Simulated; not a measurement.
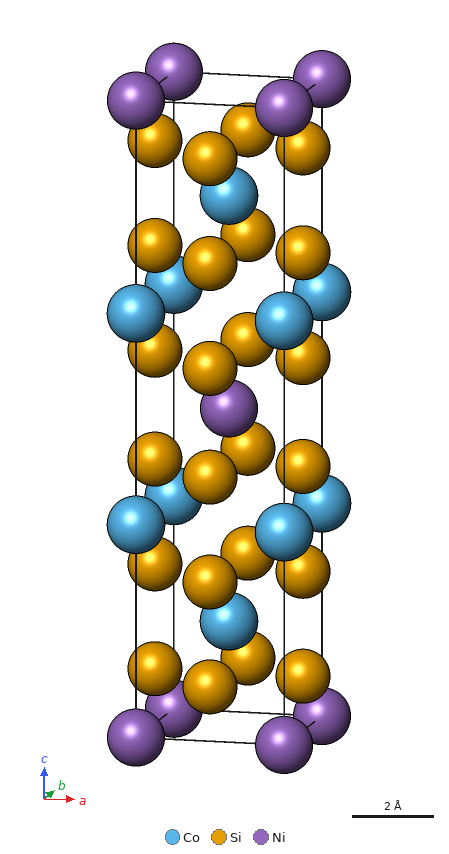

The crystal in a spheres-only representation, seen slightly off an axis. The wireframe shows the conventional unit cell.

Co$_{2}$Si$_{6}$Ni, space group I4/mmm (No. 139), a = 3.799 Å, b = 3.799 Å, c = 16.139 Å, α = 90.00°, β = 90.00°, γ = 90.00°. The structure was taken from a structure type filled with these elements by a generator (whether the compound takes this form wasn't checked). Earlier steps of the study may have refined or changed the cell and positions. It was the input of a calculation with the program.

This one geometry was computed with an electronic-structure code (DFT, plane waves, PAW) at three levels of theory: LDA, r2SCAN and PBE.

Question: Which level gives the highest pressure at this volume, and what does that say about its equilibrium volume?

Answer: Highest: PBE (0.0 GPa), which points to the largest equilibrium volume. Lowest, with the smallest volume: LDA (-8.6 GPa). Levels within 0.5 GPa of each other can't be told apart.

Question: How does the band gap change with the level of theory?

Answer: All levels give a metal.

Question: Collect the results in a table.

Answer:
| level | cutoff (eV) | k-mesh of the run's cell | gap (eV) | pressure (GPa) |
| --- | --- | --- | --- | --- |
| LDA | 420 | 14×14×14 | metal | -8.6 |
| r2SCAN | 500 | 14×14×14 | metal | -4.8 |
| PBE | 420 | 14×14×14 | metal | 0.0 |

Gaps are taken on the k-mesh, the band path or extra points of each run.

Wall-clock times with 9 atoms in the input: LDA single point, 1.7 min; PBE single point, 2 min; r2SCAN single point, 3.1 min. They ran on 4 threads of Intel Xeon at 2.7 GHz. Launch command: `dft run input.yaml --threads 4 --pin off --max-ram 8192MiB --backend cpu --events-out ev --progress --plain --runs-dir out`. Each time covers all that its run computed. The hosts were shared, so the times are rough. The program was a development build.
